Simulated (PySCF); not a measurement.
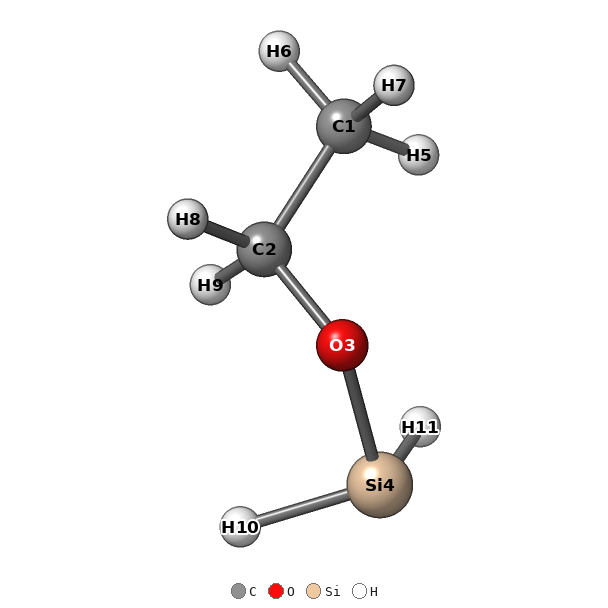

The species has charge −1 and is a spin singlet. Geometry: an image of a reaction path computed with GFN2-xTB, not a minimum. Properties computed with B3LYP/pcJ-1 indirect spin-spin coupling, non-relativistic, gas phase (PySCF 2.14.0). Isotopes: 13C, 1H, 17O, 29Si.

Give the spin–spin coupling constants of these pairs, with the number of bonds between them: O3/Si4, Si4/H11, Si4/H10, C2/Si4, C1/Si4, Si4/H9, Si4/H8.

| pair | bonds apart | J (Hz) |
| --- | --- | --- |
| O3, Si4 | 1 | −85.8 |
| Si4, H11 | 1 | −71.8 |
| Si4, H10 | 1 | −74.3 |
| C2, Si4 | 2 | 10.2 |
| C1, Si4 | 3 | −0.7 |
| Si4, H9 | 3 | −5.0 |
| Si4, H8 | 3 | −1.6 |

Time and hardware: the B3LYP/pcJ-1 indirect spin-spin coupling run behind this needed 16 s (wall time) on one thread of Intel Xeon Platinum 8488C. Shared host.
